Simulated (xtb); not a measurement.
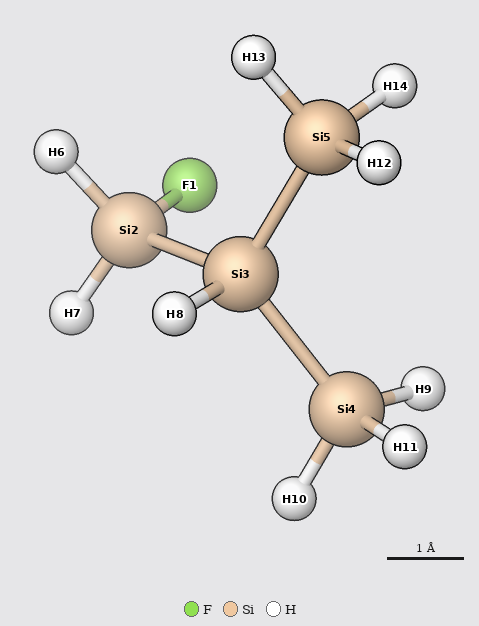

Fig. 1: The input geometry (ball-and-stick view, seen at a tilt; atoms are numbered from 1 in the order of the input). Bond lengths as drawn: F–Si 1.59 Å, H–Si 1.46 to 1.49 Å and Si–Si 2.34 to 2.36 Å.

## Si4H9F: geometry relaxation (part 1 of 3)

- system: Si4H9F
- method: GFN1-xTB, ALPB solvent dmso (xtb 6.7.1)

The geometry was optimised with GFN1-xTB.

## Input file (mol.coord)
```
$coord
     -1.378706386004      5.421945504993     -0.521734485748  f
     -1.555206806045      3.581635718526      1.855635465338  si
     -0.090196627928     -0.484261216697      0.786976444600  si
     -2.643197725037     -2.645333115557     -2.095082662589  si
      4.227959847670     -0.686783165473     -0.111626122182  si
     -0.123625883073      4.894787505267      3.813675189369  h
     -4.201201325746      3.741601034975      2.617894292228  h
     -0.351167805739     -1.972061491876      3.158110299475  h
     -2.657786410719     -1.594966643707     -4.652694691441  h
     -5.317916081832     -2.733318763920     -1.389080982429  h
     -1.959286943273     -5.301796717989     -2.460555695091  h
      5.218119645190     -3.254977660623     -0.398051910891  h
      5.839782848409      0.439474707543      1.836171286254  h
      4.992410756865      0.594092099060     -2.439636426892  h
$end
```

## File input.inp
```
$chrg 0
$spin 0
$gbsa
   gbsagrid=tight
$end
```

Run as:
```bash
xtb mol.coord --gfn 1 --opt -I input.inp --alpb dmso | tee out.txt
```

## What the program printed
```
* xtb version 6.7.1
   ID    Z sym.   atoms
    1    9 f      1
    2   14 si     2-5
    3    1 h      6-14

           -------------------------------------------------
          |                Calculation Setup                |
           -------------------------------------------------

          program call               : xtb mol.coord --gfn 1 --opt -I input.inp --alpb dmso
          coordinate file            : mol.coord
          omp threads                :                     1

           -------------------------------------------------
          |                 G F N 1 - x T B                 |
           -------------------------------------------------

      * Hamiltonian:
        H0-scaling (s, p, d)           1.850000    2.250000    2.000000
        zeta-weighting                 0.000000
      * Dispersion:
        s8                             2.400000
        a1                             0.630000
        a2                             5.000000
        s9                             0.000000
      * Repulsion:
        kExp                           1.500000
        rExp                           1.000000
      * Coulomb:
        alpha                          2.000000
        third order                    atomic
        anisotropic                    false
      * Halogen bond correction:
        rad-scale                      1.300000
        damping                        0.440000

      * Solvation model:               ALPB
        Solvent                        dmso
        Parameter file                 internal GFN1-xTB/ALPB
        Dielectric constant                4.6680E+01
        Reference state                gsolv [1 M gas/solution]
        Free energy shift                  7.6243E-03 Eh       4.7843E+00 kcal/mol
        Temperature                        2.9815E+02 K
        Density                            1.1000E+00 kg/L
        Solvent mass                       7.8130E+01 g/mol
        Interaction kernel             P16
        Born radius scaling (c1)           1.7672E+00
        Born radii integrator          GBOBC
        Born offset                        0.0000E+00 a0       0.0000E+00 AA
        H-bond correction              true
        Ion screening                  false
        Surface tension                    1.0000E-05 Eh       1.5569E+01 dyn/cm
        Grid points                               974 per atom

          ...................................................
          :                      SETUP                      :
          :.................................................:
          :  # basis functions                  62          :
          :  # atomic orbitals                  58          :
          :  # shells                           32          :
          :  # electrons                        32          :
          :  # halogen bonds                     0          :
          :  max. iterations                   250          :
          :  Hamiltonian                  GFN1-xTB          :
          :  restarted?                      false          :
          :  GBSA solvation                   true          :
          :  PC potential                    false          :
          :  electronic temp.          300.0000000     K    :
          :  accuracy                    1.0000000          :
          :  -> integral cutoff          0.2500000E+02      :
          :  -> integral neglect         0.1000000E-07      :
          :  -> SCF convergence          0.1000000E-05 Eh   :
          :  -> wf. convergence          0.2000000E-04 e    :
          :  Broyden damping             0.4000000          :
          :  net charge                          0          :
          :  unpaired electrons                  0          :
          ...................................................

 iter      E             dE          RMSdq      gap      omega  full diag
   1    -17.5527957 -0.175528E+02  0.519E+00    4.06       0.0  T
   2    -17.5825036 -0.297079E-01  0.292E+00    3.76       1.0  T
   3    -17.5842935 -0.178984E-02  0.558E-01    3.62       1.0  T
   4    -17.5859055 -0.161202E-02  0.162E-01    3.66       1.0  T
   5    -17.5861388 -0.233276E-03  0.234E-02    3.68       1.1  T
   6    -17.5861436 -0.483102E-05  0.869E-03    3.68       3.1  T
   7    -17.5861437 -0.138457E-06  0.329E-03    3.67       8.1  T
   8    -17.5861438 -0.347966E-07  0.330E-04    3.67      80.9  T
   9    -17.5861438 -0.899234E-09  0.722E-05    3.67     370.0  T
  10    -17.5861438 -0.245670E-10  0.155E-05    3.67    1725.6  T

   *** convergence criteria satisfied after 10 iterations ***

         #    Occupation            Energy/Eh            Energy/eV
      -------------------------------------------------------------
         1        2.0000           -0.8634526             -23.4957
       ...           ...                  ...                  ...
        10        2.0000           -0.4845315             -13.1848
        11        2.0000           -0.4841991             -13.1757
        12        2.0000           -0.4834366             -13.1550
        13        2.0000           -0.4748548             -12.9215
        14        2.0000           -0.4660062             -12.6807
        15        2.0000           -0.4200682             -11.4306
        16        2.0000           -0.4192539             -11.4085 (HOMO)
        17                         -0.2842072              -7.7337 (LUMO)
        18                         -0.2807505              -7.6396
        19                         -0.2750282              -7.4839
        20                         -0.2536384              -6.9019
        21                         -0.2491970              -6.7810
       ...                                ...                  ...
        58                          1.7639520              47.9996
      -------------------------------------------------------------
                  HL-Gap            0.1350467 Eh            3.6748 eV
             Fermi-level           -0.3517306 Eh           -9.5711 eV

 SCC (total)                   0 d,  0 h,  0 min,  0.047 sec
 SCC setup                      ...        0 min,  0.001 sec (  2.928%)
 Dispersion                     ...        0 min,  0.000 sec (  0.189%)
 classical contributions        ...        0 min,  0.000 sec (  0.069%)
 integral evaluation            ...        0 min,  0.011 sec ( 22.499%)
 iterations                     ...        0 min,  0.013 sec ( 26.556%)
 molecular gradient             ...        0 min,  0.022 sec ( 46.704%)
 printout                       ...        0 min,  0.000 sec (  0.954%)

         :::::::::::::::::::::::::::::::::::::::::::::::::::::
         ::                     SUMMARY                     ::
         :::::::::::::::::::::::::::::::::::::::::::::::::::::
         :: total energy             -17.473904452317 Eh    ::
         :: total w/o Gsasa/hb       -17.470102916310 Eh    ::
         :: gradient norm              0.004857527872 Eh/a0 ::
         :: HOMO-LUMO gap              3.674807315066 eV    ::
         ::.................................................::
         :: SCC energy               -17.586143776903 Eh    ::
         :: -> electrostatic           0.024999854716 Eh    ::
         :: -> Gsolv                  -0.005058965571 Eh    ::
         ::    -> Gelec               -0.001257429565 Eh    ::
         ::    -> Gsasa               -0.011319055917 Eh    ::
         ::    -> Ghb                 -0.000106759094 Eh    ::
         ::    -> Gshift               0.007624279005 Eh    ::
         :: repulsion energy           0.118267473003 Eh    ::
         :: dispersion energy         -0.006028148417 Eh    ::
         :: halogen bond corr.         0.000000000000 Eh    ::
         :: add. restraining           0.000000000000 Eh    ::
         :: total charge              -0.000000000000 e     ::
         :::::::::::::::::::::::::::::::::::::::::::::::::::::

      -----------------------------------------------------------
     |                   =====================                   |
     |                        A N C O P T                        |
     |                   =====================                   |
     |               Approximate Normal Coordinate               |
     |                Rational Function Optimizer                |
      -----------------------------------------------------------
      -----------------------------------------------------------
     |                   =====================                   |
     |                        A N C O P T                        |
     |                   =====================                   |
     |               Approximate Normal Coordinate               |
     |                Rational Function Optimizer                |
      -----------------------------------------------------------

          ...................................................
          :                      SETUP                      :
          :.................................................:
          :   optimization level            normal          :
          :   max. optcycles                   200          :
          :   ANC micro-cycles                  20          :
          :   degrees of freedom                36          :
          :.................................................:
          :   RF solver                   davidson          :
          :   write xtbopt.log                true          :
          :   linear?                        false          :
          :   energy convergence         0.5000000E-05 Eh   :
          :   grad. convergence          0.1000000E-02 Eh/α :
          :   maxmium RF displ.          1.0000000          :
          :   Hlow (freq-cutoff)         0.1000000E-01      :
          :   Hmax (freq-cutoff)         5.0000000          :
          :   S6 in model hess.         20.0000000          :
          ...................................................

generating ANC from exact Hessian ...
Using Lindh-Hessian (1995)
 Shifting diagonal of input Hessian by    1.0454211213075302E-002
 Lowest  eigenvalues of input Hessian
    0.010000    0.010071    0.010074    0.010248    0.000000    0.000000
    0.000000    0.000000    0.000000    0.000000    0.010515    0.010522
    0.012180    0.012363    0.012413    0.012682    0.012891    0.013385
 Highest eigenvalues
    0.565011    0.565428    0.567731    0.567933    0.601202    1.662331

........................................................................
.............................. CYCLE    1 ..............................
........................................................................

 iter      E             dE          RMSdq      gap      omega  full diag
   1    -17.5861438 -0.175861E+02  0.397E-06    3.67       0.0  T
   2    -17.5861438 -0.639488E-13  0.178E-06    3.67   15038.7  T
   3    -17.5861438 -0.852651E-13  0.916E-07    3.67   29166.4  T
     SCC iter.                  ...        0 min,  0.004 sec
     gradient                   ...        0 min,  0.019 sec
 * total energy  :   -17.4739045 Eh     change       -0.1243450E-11 Eh
   gradient norm :     0.0048576 Eh/α   predicted     0.0000000E+00 (-100.00%)
   displ. norm   :     0.0261261 α      lambda       -0.2818740E-04
   maximum displ.:     0.0159725 α      in ANC's #14, #15, #6, ...

........................................................................
.............................. CYCLE    2 ..............................
........................................................................

 iter      E             dE          RMSdq      gap      omega  full diag
   1    -17.5855857 -0.175856E+02  0.944E-03    3.67       0.0  T
   2    -17.5855862 -0.555806E-06  0.448E-03    3.67       6.0  T
   3    -17.5855863 -0.206373E-07  0.180E-03    3.67      14.8  T
   4    -17.5855863 -0.962257E-08  0.481E-04    3.67      55.5  T
   5    -17.5855863 -0.766089E-09  0.106E-04    3.67     252.6  T
   6    -17.5855863 -0.236540E-10  0.311E-05    3.67     858.4  T
     SCC iter.                  ...        0 min,  0.008 sec
     gradient                   ...        0 min,  0.027 sec
 * total energy  :   -17.4739228 Eh     change       -0.1830538E-04 Eh
   gradient norm :     0.0032066 Eh/α   predicted    -0.1410232E-04 ( -22.96%)
   displ. norm   :     0.0242596 α      lambda       -0.1916061E-04
   maximum displ.:     0.0179505 α      in ANC's #6, #13, #14, ...

........................................................................
.............................. CYCLE    3 ..............................
........................................................................

 iter      E             dE          RMSdq      gap      omega  full diag
   1    -17.5850936 -0.175851E+02  0.910E-03    3.67       0.0  T
   2    -17.5850947 -0.108356E-05  0.389E-03    3.67       6.9  T
   3    -17.5850948 -0.861072E-07  0.168E-03    3.67      15.9  T
   4    -17.5850948 -0.707167E-08  0.449E-04    3.67      59.5  T
   5    -17.5850948 -0.299515E-09  0.107E-04    3.67     248.8  T
   6    -17.5850948 -0.111697E-10  0.309E-05    3.67     866.3  T
     SCC iter.                  ...        0 min,  0.008 sec
     gradient                   ...        0 min,  0.027 sec
 * total energy  :   -17.4739309 Eh     change       -0.8093680E-05 Eh
   gradient norm :     0.0010808 Eh/α   predicted    -0.9586578E-05 (  18.45%)
   displ. norm   :     0.0236013 α      lambda       -0.7238377E-05
   maximum displ.:     0.0135549 α      in ANC's #6, #14, #13, ...

........................................................................
.............................. CYCLE    4 ..............................
........................................................................

 iter      E             dE          RMSdq      gap      omega  full diag
   1    -17.5849010 -0.175849E+02  0.615E-03    3.67       0.0  T
   2    -17.5849014 -0.337321E-06  0.258E-03    3.67      10.4  T
   3    -17.5849014 -0.160663E-07  0.111E-03    3.67      24.1  T
   4    -17.5849014 -0.121513E-08  0.332E-04    3.67      80.4  T
   5    -17.5849014 -0.630127E-09  0.722E-05    3.67     370.4  T
   6    -17.5849014 -0.203393E-10  0.179E-05    3.67    1489.3  T
     SCC iter.                  ...        0 min,  0.008 sec
     gradient                   ...        0 min,  0.028 sec
 * total energy  :   -17.4739327 Eh     change       -0.1831869E-05 Eh
   gradient norm :     0.0011185 Eh/α   predicted    -0.3620169E-05 (  97.62%)
   displ. norm   :     0.0073038 α      lambda       -0.3329109E-05
   maximum displ.:     0.0031036 α      in ANC's #21, #8, #6, ...

........................................................................
.............................. CYCLE    5 ..............................
........................................................................

 iter      E             dE          RMSdq      gap      omega  full diag
   1    -17.5851070 -0.175851E+02  0.297E-03    3.67       0.0  T
   2    -17.5851070 -0.272888E-07  0.147E-03    3.67      18.2  T
   3    -17.5851070 -0.173128E-08  0.331E-04    3.67      80.8  T
   4    -17.5851070 -0.256943E-09  0.109E-04    3.67     244.9  T
   5    -17.5851070 -0.574012E-10  0.391E-05    3.67     683.4  T
     SCC iter.                  ...        0 min,  0.007 sec
     gradient                   ...        0 min,  0.027 sec
 * total energy  :   -17.4739350 Eh     change       -0.2282883E-05 Eh
   gradient norm :     0.0002495 Eh/α   predicted    -0.1666167E-05 ( -27.01%)
   displ. norm   :     0.0116481 α      lambda       -0.9930764E-06
   maximum displ.:     0.0070981 α      in ANC's #13, #6, #11, ...

   *** GEOMETRY OPTIMIZATION CONVERGED AFTER 5 ITERATIONS ***

------------------------------------------------------------------------
 total energy gain   :        -0.0000305 Eh       -0.0191 kcal/mol
 total RMSD          :         0.0138756 a0        0.0073 Å
 total power (kW/mol):        -0.0160228 (step)   -0.3311 (real)
------------------------------------------------------------------------
```

The xtb run behind this (14 atoms in its input) needed 0.41 s of wall time on one thread of Intel Xeon at 2.5 GHz (Skylake/Cascade Lake). The host was shared with other jobs.
